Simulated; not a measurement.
# ScAgSeS (built on the sites of a database entry of ScAgSe2): from the cell to its phonons

Task: relax ScAgSeS (built on the sites of a database entry of ScAgSe2), then find its harmonic phonons.

Calculated with an electronic-structure code; DFT LDA, scalar-relativistic, plane waves, PAW.

The structure was built from a prototype and need not be the compound's stable phase.

## 1. The structure

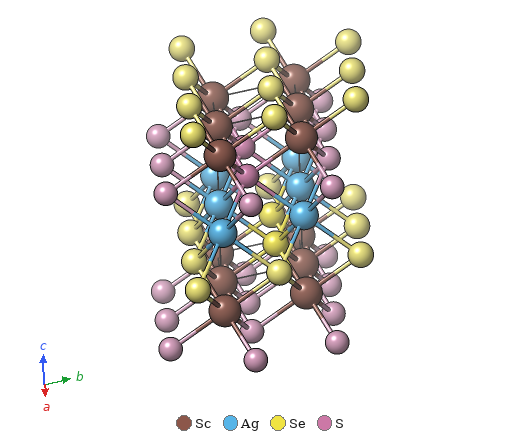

The starting structure, seen slightly off an axis (scandium brown, silver blue, selenium yellow, sulfur pink). 2×1×1 cells are drawn. Some periodic images of atoms are drawn too.

## 2. Coarse relaxation

The start is far from rest, so a relaxation with loose tolerances brings it close first.

input.yaml

```yaml
crystal:
  lattice:
    - [3.85257, 0.0, 0.0]
    - [-1.92629, 3.33643, 0.0]
    - [0.0, 0.0, 6.52068]
  atoms:
    - { symbol: Sc, position: [0.0, 0.0, 0.0] }
    - { symbol: Ag, position: [0.0, 0.0, 0.5] }
    - { symbol: Se, position: [0.33333333, 0.66666667, 0.23212153] }
    - { symbol: S, position: [0.66666667, 0.33333333, 0.76787847] }
kpoints:
  mp_grid: { grid: [6, 6, 4] }
hamiltonian:
  xc: lda
scf:
  occupations: { method: gaussian, width: 0.1 }
output:
  forces: true
  stress: true
  eigenvalues: true
relax:
  adjacent_minimum: "off"
  f_tol: 0.05
  max_steps: 80
  cell: { stress_tol: 0.5 }
```

Command:

```
> dft run input.yaml --threads 8 --pin off --max-ram 14336MiB --backend cpu --events-out ev --progress --plain --runs-dir out
```

Numbers of over 12 decimals in the logs are rounded to 6 here.

The program printed:

```text
The last accepted step is kept in <dir> (removed where the run ends without a failure and the disk answers)
Engine: dft, aarch64-unknown-linux-gnu
Pseudopotentials: kind: paw
Pseudopotential: Sc, paw, valence charge 11, recommended cutoff 420 eV (normal), Sc.paw
Pseudopotential: Ag, paw, valence charge 19, recommended cutoff 420 eV (normal), Ag.paw
[...]
F+E_penalty+E_count = -15804.67419571 eV   max|allowed force component| = 2.590e-2 eV/Å   (the final SCF, on the basis selected at the relaxed cell)
  cell:  # Å, volume = 75.6066 Å³
    - [3.725739, 2.7917131769269046e-6, 0]
    - [-1.862872, 3.226583, 0]
    - [0, 0, 6.289333]
  atoms:
    - { symbol: Sc, position: [0, 0, -0.011802] }
    - { symbol: Ag, position: [0, 0, 0.508025] }
    - { symbol: Se, position: [0.333333, 0.666667, 0.237842] }
    - { symbol: S, position: [0.666667, 0.333333, 0.765935] }
[key lines of the parts left out:]
SCF converged after 6 iterations
Free energy (F): -15804.674196 eV
Fermi energy:    11.576728 eV
P = ⅓ Tr σ = -0.0696 GPa (-0.696 kbar)
```

Run time: 4.4 s. Hardware: 8 threads of Arm Neoverse V2, shared host; peak memory 0.49 GiB.

Relaxation path:

| step | energy less that of the first step (eV) | largest force component (eV/Å) | pressure (GPa) | volume (Å³) |
| --- | --- | --- | --- | --- |
| 1 | 0.0000 | 0.8357 | -7.34 | 83.82 |
| 2 | -0.2155 | 0.4989 | 3.58 | 73.06 |
| 3 | -0.2526 | 0.0665 | -0.70 | 76.08 |
| 4 | -0.2546 | 0.0259 | -0.07 | 75.61 |
| 5* | -0.2535 | 0.0259 | -0.07 | 75.61 |

Relaxation steps marked * repeat the geometry before them on a plane-wave basis chosen anew for their cell, so energy and pressure can jump there.

The run keeps the 6 symmetry operations that it works with, so distortions that break them were not tested.

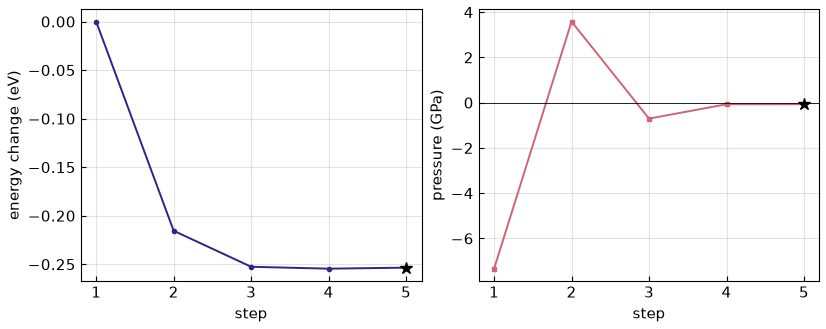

Energy and pressure along the relaxation. Stars mark steps on a basis chosen anew.

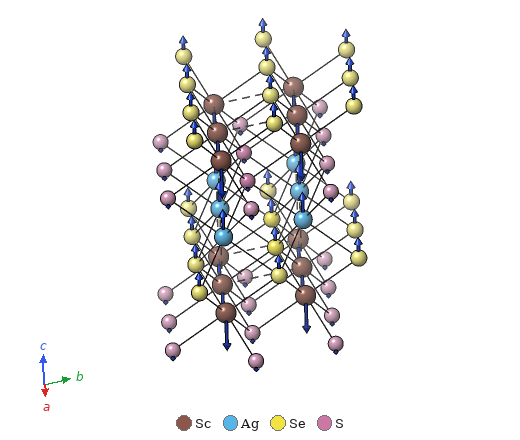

Displacements in the relaxation, exaggerated, measured against the changing cell; the longest in the cell stands for 0.07 Å. 2×1×1 cells are drawn. Some periodic images of atoms are drawn too.

| conventional cell, symmetrised | before | after | change |
| --- | --- | --- | --- |
| a (Å) | 3.853 | 3.726 | -3.3 % |
| b (Å) | 3.853 | 3.726 | -3.3 % |
| c (Å) | 6.521 | 6.289 | -3.5 % |
| volume (Å³/atom) | 20.95 | 18.90 | -9.8 % |

The atoms that moved most (Å, as changes of fractional coordinates times the final cell):

| atom | dx | dy | dz | length |
| --- | --- | --- | --- | --- |
| Sc1 | 0.000 | 0.000 | -0.074 | 0.074 |
| Ag2 | 0.000 | 0.000 | 0.050 | 0.050 |
| Se3 | 0.000 | 0.000 | 0.036 | 0.036 |
| S4 | 0.000 | 0.000 | -0.012 | 0.012 |

Final coordinates:

```cif
data_structure
_symmetry_space_group_name_H-M 'P 1'
_symmetry_Int_Tables_number 1
_cell_length_a 3.7257
_cell_length_b 3.7257
_cell_length_c 6.2893
_cell_angle_alpha 90.000
_cell_angle_beta 90.000
_cell_angle_gamma 120.000
_cell_volume 75.61
loop_
_atom_site_label
_atom_site_type_symbol
_atom_site_fract_x
_atom_site_fract_y
_atom_site_fract_z
_atom_site_occupancy
Sc1 Sc 0.00000 0.00000 0.98820 1
Ag2 Ag 0.00000 0.00000 0.50802 1
Se3 Se 0.33333 0.66667 0.23784 1
S4 S 0.66667 0.33333 0.76593 1
```

This step gave:

```
pressure           : -0.06964 GPa
volume per atom    : 18.90 Å³
gap on the k-mesh  : 0.3185 eV
direct gap on mesh : 0.8368 eV
```

In this step the volume went from 20.95 to 18.90 Å³/atom.

## 3. Relaxation

The cell and atoms are relaxed, since residual forces and stress would shift the frequencies.

input.yaml

```yaml
crystal:
  lattice:
    - [3.725738603, 2.7917e-06, 0.0]
    - [-1.8628717192, 3.2265828822, 0.0]
    - [0.0, 0.0, 6.2893327942]
  atoms:
    - { symbol: Sc, position: [0.0, 0.0, -0.0118015687] }
    - { symbol: Ag, position: [0.0, 0.0, 0.5080245246] }
    - { symbol: Se, position: [0.3333333333, 0.6666666667, 0.2378423688] }
    - { symbol: S, position: [0.6666666667, 0.3333333333, 0.7659346753] }
kpoints:
  mp_grid: { grid: [9, 9, 6] }
hamiltonian:
  xc: lda
scf:
  occupations: { method: gaussian, width: 0.02 }
output:
  forces: true
  stress: true
  eigenvalues: true
  write_density: true
  write_potential: true
  elf: true
  volumetric_format: npy
relax:
  adjacent_minimum: "off"
  f_tol: 0.005
  max_steps: 80
  cell: { stress_tol: 0.05 }
```

The program printed:

```text
[...]
Crystal: 4 atoms, lattice volume = 75.607 Å³
Basis set: ecut = 420 eV, 1497 PW (Γ)
Bands: 32, of which v1, the nominal top of the filled ones, is band 26 counted from 1 (25 counted from 0)
Symmetry: 6 space group operations
[...]
k-points: 62 of 486 (time reversal used)
[...]
SCF iter   1: F=—  HF=-15804.693504 eV  |F-HF|=—  |Δ(HF+E_count)|=         —  Δρ=7.64e-3  dr2=3.75e-2  ethr=1.77e-3  ⟨swp⟩=5.4  Hψ=7022  notcnv=0  defer=1
[...]
SCF iter   7: F=-15804.683726 eV  HF=-15804.683726 eV  |F-HF|=1.16e-8  |Δ(HF+E_count)|=   1.24e-7  Δρ=5.37e-6  dr2=3.44e-8  ethr=1.92e-10  ⟨swp⟩=7.4  Hψ=13090  notcnv=0
SCF 1 converged in 7 iterations: F = -15804.683726 eV  dr2 = 3.44e-8
[...]
relax step   1: F+E_penalty+E_count = -15804.68372647 eV  Δ(F+E_penalty+E_count) = +0.000e0 eV  max|allowed force component| = 3.326e-2 eV/Å  Δτ_max = 0.0000 Å  P = -0.137 GPa  Ω = 75.607 Å³  (7 SCF iters, dr2 threshold 1.00e-7 eV, accepted)
Crystal: 4 atoms, lattice volume = 75.422 Å³
Basis set: ecut = 420 eV, 1473 PW (Γ)
[...]
SCF iter   6: F=-15804.683974 eV  HF=-15804.683974 eV  |F-HF|=3.83e-9  |Δ(HF+E_count)|=   1.00e-9  Δρ=1.53e-6  dr2=2.90e-9  ethr=4.60e-11  ⟨swp⟩=5.0  Hψ=11025  notcnv=0
SCF 2 converged in 6 iterations: F = -15804.683974 eV  dr2 = 2.90e-9
relax step   2: F+E_penalty+E_count = -15804.68397414 eV  Δ(F+E_penalty+E_count) = -2.477e-4 eV  max|allowed force component| = 2.842e-2 eV/Å  Δτ_max = 0.0048 Å  P = +0.013 GPa  Ω = 75.422 Å³  energy of the carried Pulay correction = +2.396e-5 eV  (6 SCF iters, dr2 threshold 9.84e-8 eV, accepted)
Crystal: 4 atoms, lattice volume = 75.431 Å³
[...]
SCF iter   6: F=-15804.684036 eV  HF=-15804.684036 eV  |F-HF|=1.24e-10  |Δ(HF+E_count)|=  8.91e-11  Δρ=3.78e-7  dr2=1.35e-10  ethr=1.83e-12  ⟨swp⟩=4.0  Hψ=9487  notcnv=0
SCF 3 converged in 6 iterations: F = -15804.684036 eV  dr2 = 1.35e-10
relax step   3: F+E_penalty+E_count = -15804.68403648 eV  Δ(F+E_penalty+E_count) = -6.234e-5 eV  max|allowed force component| = 1.033e-2 eV/Å  Δτ_max = 0.0018 Å  P = +0.024 GPa  Ω = 75.431 Å³  energy of the carried Pulay correction = +2.281e-5 eV  (6 SCF iters, dr2 threshold 5.05e-8 eV, accepted)
[...]
relax step   4: F+E_penalty+E_count = -15804.68404248 eV  Δ(F+E_penalty+E_count) = -5.994e-6 eV  max|allowed force component| = 2.629e-3 eV/Å  Δτ_max = 0.0019 Å  P = -0.035 GPa  Ω = 75.480 Å³  energy of the carried Pulay correction = +1.652e-5 eV  (6 SCF iters, dr2 threshold 6.67e-9 eV, accepted)
[...]
relax step   5: F+E_penalty+E_count = -15804.68405518 eV  Δ(F+E_penalty+E_count) = -1.270e-5 eV  max|allowed force component| = 7.248e-4 eV/Å  Δτ_max = 0.0005 Å  P = -0.002 GPa  Ω = 75.452 Å³  energy of the carried Pulay correction = +2.014e-5 eV  (6 SCF iters, accepted)
[...]
SCF iter   1: F=—  HF=-15804.684021 eV  |F-HF|=—  |Δ(HF+E_count)|=         —  Δρ=2.97e-6  dr2=1.05e-9  ethr=5.51e-8  ⟨swp⟩=3.0  Hψ=12270  notcnv=0
eigensolver tolerance schedule: the retry pair's looser diagonalisation over-reported the residual by 27258.81 of it (diagonalisation noise at 0.94 of the residual, at the tolerance the schedule requests for it); recorded, not acted on — ethr = c·dr2/N_el stays at c = 1.0e-1
[...]
SCF iter   2: F=—  HF=-15804.684035 eV  |F-HF|=—  |Δ(HF+E_count)|=   1.49e-5  Δρ=1.51e-6  dr2=3.54e-10  ethr=2.02e-12  ⟨swp⟩=3.0  Hψ=4587  notcnv=0
[...]
SCF iter   8: F=-15804.684035 eV  HF=-15804.684035 eV  |F-HF|=3.64e-12  |Δ(HF+E_count)|=    0.00e0  Δρ=3.75e-10  dr2=1.61e-16  ethr=1.00e-12  ⟨swp⟩=2.0  Hψ=5416  notcnv=0
SCF 6 converged in 8 iterations: F = -15804.684035 eV  dr2 = 1.61e-16
relax step   6: F+E_penalty+E_count = -15804.68403545 eV  Δ(F+E_penalty+E_count) = +1.973e-5 eV  max|allowed force component| = 7.256e-4 eV/Å  Δτ_max = 0.0000 Å  P = -0.002 GPa  Ω = 75.452 Å³  stress off target by 2.11e-3 GPa  SCF on the basis re-selected at this cell (its energy is not comparable with the rows above)  (8 SCF iters)
[...]
SCF converged after 8 iterations
Free energy (F): -15804.684035 eV
[...]
Internal energy: -15804.684035 eV  (E = F + TS)
E sigma→0 (E₀):  -15804.684035 eV
Fermi energy:    11.652136 eV
[...]
--- Forces (eV/Å), atoms counted from 1 ---
  atom   1  Sc     0.00000000     0.00000000     0.00049651
  atom   2  Ag     0.00000000     0.00000000     0.00007425
  atom   3  Se     0.00000000     0.00000000     0.00015832
  atom   4  S     -0.00000000    -0.00000000    -0.00072450
  max |Σ_I F_I| component: 4.59e-6 eV/Å
--- Stress (GPa, compression-positive) ---
       -0.002107       0.000000       0.000000
       -0.000000      -0.002107      -0.000000
        0.000000      -0.000000      -0.000985
  P = ⅓ Tr σ = -0.0017 GPa (-0.017 kbar)
--- Band table (eV; the first three rows and the last of 62) ---
  k-point 0: bands = [... 22 lower, 9.4630, 10.0781, 10.5623, 10.5623, 13.0224, 13.0224, 13.4667, 13.9408, ... 2 higher]
  k-point 1: bands = [... 22 lower, 9.2257, 9.5895, 10.8363, 10.8363, 12.9763, 12.9763, 13.3889, 14.3562, ... 2 higher]
  k-point 2: bands = [... 22 lower, 8.8845, 8.8845, 11.2643, 11.2643, 12.8711, 12.8711, 13.0933, 15.1885, ... 2 higher]
  k-point 61: bands = [... 22 lower, 8.2249, 8.2295, 10.1311, 10.2584, 13.1945, 13.5099, 13.6134, 15.3522, ... 2 higher]
--- Relaxed structure (5 steps of the walk, 5 accepted, 1 SCFs on fresh bases) ---
[...]
cell:  # Å, volume = 75.4518 Å³
    - [3.720187, 2.787549936593634e-6, 0]
    - [-1.860096, 3.221775, 0]
    - [0, 0, 6.295201]
  atoms:
    - { symbol: Sc, position: [0, 0, -0.011922] }
    - { symbol: Ag, position: [0, 0, 0.509006] }
    - { symbol: Se, position: [0.333333, 0.666667, 0.237805] }
    - { symbol: S, position: [0.666667, 0.333333, 0.765110] }
```

It took 11 s on 8 threads; peak memory 0.56 GiB.

The steps of the relaxation:

| step | energy less that of the first step (eV) | largest force component (eV/Å) | pressure (GPa) | volume (Å³) |
| --- | --- | --- | --- | --- |
| 1 | 0.0000 | 0.0333 | -0.14 | 75.61 |
| 2 | -0.0002 | 0.0284 | 0.01 | 75.42 |
| 3 | -0.0003 | 0.0103 | 0.02 | 75.43 |
| 4 | -0.0003 | 0.0026 | -0.04 | 75.48 |
| 5 | -0.0003 | 0.0007 | 0.00 | 75.45 |
| 6* | -0.0003 | 0.0007 | 0.00 | 75.45 |

Relaxation steps marked * repeat the geometry before them on a plane-wave basis chosen anew for their cell, so energy and pressure can jump there.

The run keeps the 6 symmetry operations that it works with, so distortions that break them were not tested.

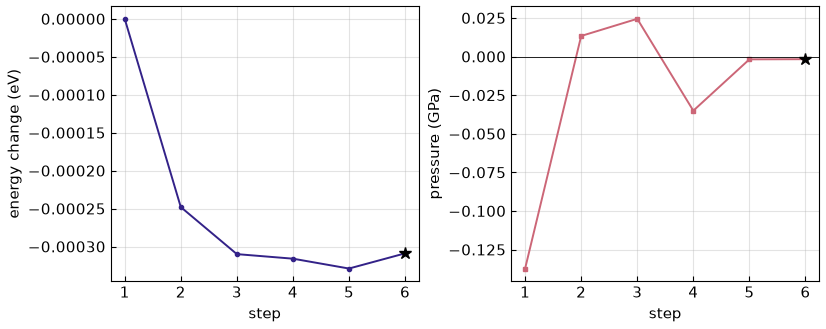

Energy and pressure along the relaxation. Stars mark steps on a basis chosen anew.

| conventional cell, symmetrised | before | after | change |
| --- | --- | --- | --- |
| a (Å) | 3.726 | 3.720 | -0.1 % |
| b (Å) | 3.726 | 3.720 | -0.1 % |
| c (Å) | 6.289 | 6.295 | +0.1 % |
| volume (Å³/atom) | 18.90 | 18.86 | -0.2 % |

The relaxed structure:

```cif
data_structure
_symmetry_space_group_name_H-M 'P 1'
_symmetry_Int_Tables_number 1
_cell_length_a 3.7202
_cell_length_b 3.7202
_cell_length_c 6.2952
_cell_angle_alpha 90.000
_cell_angle_beta 90.000
_cell_angle_gamma 120.000
_cell_volume 75.45
loop_
_atom_site_label
_atom_site_type_symbol
_atom_site_fract_x
_atom_site_fract_y
_atom_site_fract_z
_atom_site_occupancy
Sc1 Sc 0.00000 0.00000 0.98808 1
Ag2 Ag 0.00000 0.00000 0.50901 1
Se3 Se 0.33333 0.66667 0.23781 1
S4 S 0.66667 0.33333 0.76511 1
```

This step gave:

| Item | Value |
| --- | --- |
| pressure | -0.001733 GPa |
| gap on the k-mesh | 0.3809 eV |
| volume per atom | 18.86 Å³ |
| direct gap on mesh | 1.035 eV |

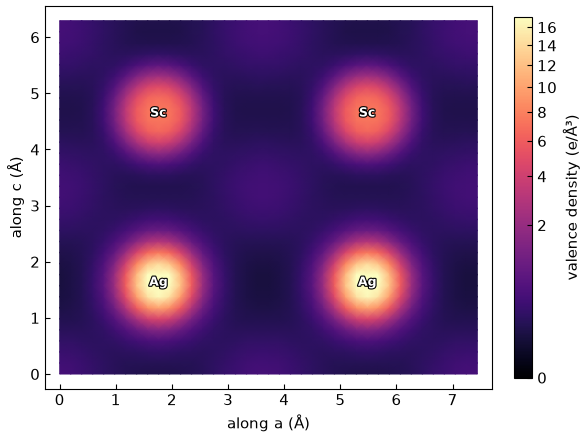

Valence density in the ac plane at fractional y = 0.000, with atoms of Sc and Ag within 0.2 Å of it. It is the smooth field of the valence electrons, not physical close to the nuclei. The map starts off the cell's origin, so that atoms lie inside it. The colour scale is stretched toward low values.

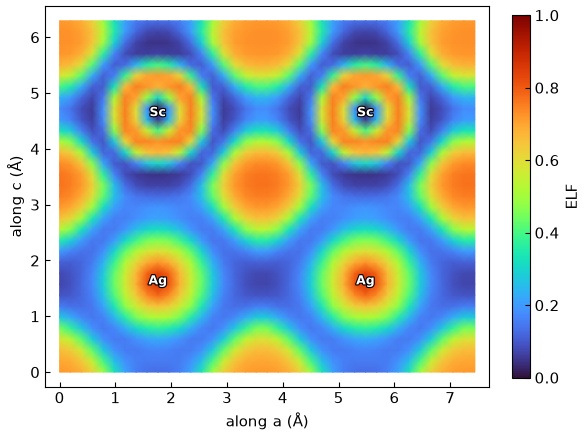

ELF in the ac plane at fractional y = 0.000, with atoms of Sc and Ag within 0.2 Å of it. It is the smooth field of the valence electrons, not physical close to the nuclei. The map starts off the cell's origin, so that atoms lie inside it.

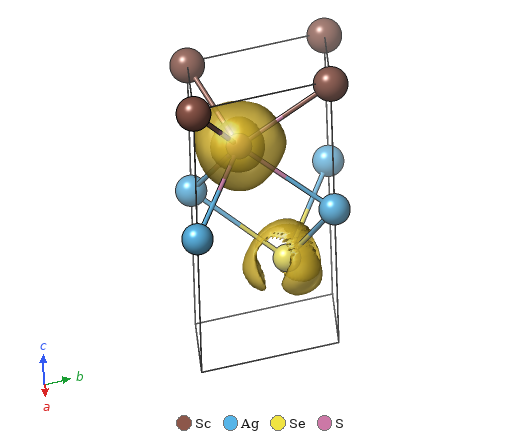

Surface of ELF = 0.79. Bonds to atoms that aren't drawn are left out.

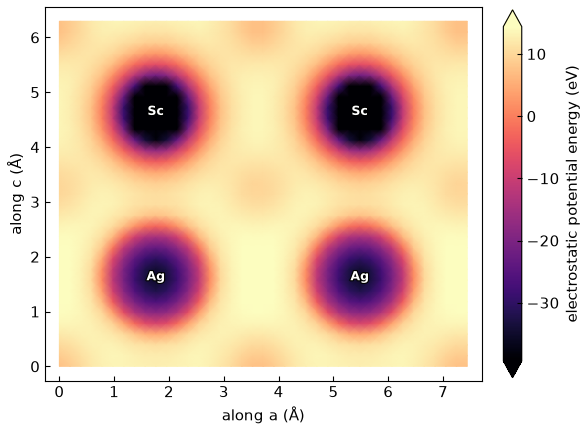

Electrostatic potential energy in the ac plane at fractional y = 0.000, with atoms of Sc and Ag within 0.2 Å of it. With pseudopotentials it is smooth inside the atoms' cores, unlike the true potential. The map starts off the cell's origin, so that atoms lie inside it.

In this step the volume went from 18.90 to 18.86 Å³/atom.

## 4. Relaxing to small forces for the phonons

Phonons need a cell at rest on their own settings, so the relaxation is repeated with tight tolerances on forces and stress, using the mesh and the filling of the phonon run that follows.

input.yaml

```yaml
crystal:
  lattice:
    - [3.7201870364, 2.7875e-06, 0.0]
    - [-1.8600959323, 3.2217750866, 0.0]
    - [0.0, 0.0, 6.2952008235]
  atoms:
    - { symbol: Sc, position: [0.0, 0.0, -0.0119218125] }
    - { symbol: Ag, position: [0.0, 0.0, 0.5090064319] }
    - { symbol: Se, position: [0.3333333333, 0.6666666667, 0.2378053191] }
    - { symbol: S, position: [0.6666666667, 0.3333333333, 0.7651100615] }
kpoints:
  mp_grid: { grid: [9, 9, 6] }
hamiltonian:
  xc: lda
scf:
  occupations: { method: fixed }
output:
  forces: true
  stress: true
  eigenvalues: true
relax:
  adjacent_minimum: "off"
  f_tol: 0.001
  max_steps: 60
  cell: { stress_tol: 0.01 }
```

The program printed:

```text
[...]
Crystal: 4 atoms, lattice volume = 75.452 Å³
Basis set: ecut = 420 eV, 1473 PW (Γ)
Bands: 32, of which v1, the nominal top of the filled ones, is band 26 counted from 1 (25 counted from 0)
Symmetry: 6 space group operations
[...]
k-points: 62 of 486 (time reversal used)
[...]
--- Relaxed structure (1 steps of the walk, 1 accepted, 1 SCFs on fresh bases) ---
[...]
cell:  # Å, volume = 75.4518 Å³
    - [3.720187, 2.7875312848223394e-6, 0.0]
    - [-1.860096, 3.221775, 0.0]
    - [0.0, 0.0, 6.2952008235]
  atoms:
    - { symbol: Sc, position: [0.0, 0.0, -0.0119218125] }
    - { symbol: Ag, position: [0.0, 0.0, 0.5090064319] }
    - { symbol: Se, position: [0.333333, 0.666667, 0.237805] }
    - { symbol: S, position: [0.666667, 0.333333, 0.765110] }
[key lines of the parts left out:]
SCF converged after 7 iterations
Free energy (F): -15804.684035 eV
Fermi energy:    11.462285 eV
P = ⅓ Tr σ = -0.0017 GPa (-0.017 kbar)
```

Wall time 3.7 s (8 threads); peak memory 0.52 GiB; 27 s of CPU time.

Little changed from the start: no atom moved by 0.005 Å and no cell edge by 0.1 %.

This step gave:

```
pressure          : -0.001735 GPa
gap on the k-mesh : 0.3808 eV
```

The largest force component left is 0.72 meV/Å and the pressure is -0.002 GPa, within the tolerances set. The cell now holds 18.86 Å³/atom.

(Continued in part 2 of 3.)

[Logs are printed without paths, hosts, clocks, repeated set-up lines and the standing remarks that a program may print on its own settings, such as how far it seeks lower states.]

[Hosts, paths, dates, database ids (printed as entryN), source tags and the programs' standing remarks are cut or masked in the printed files.]
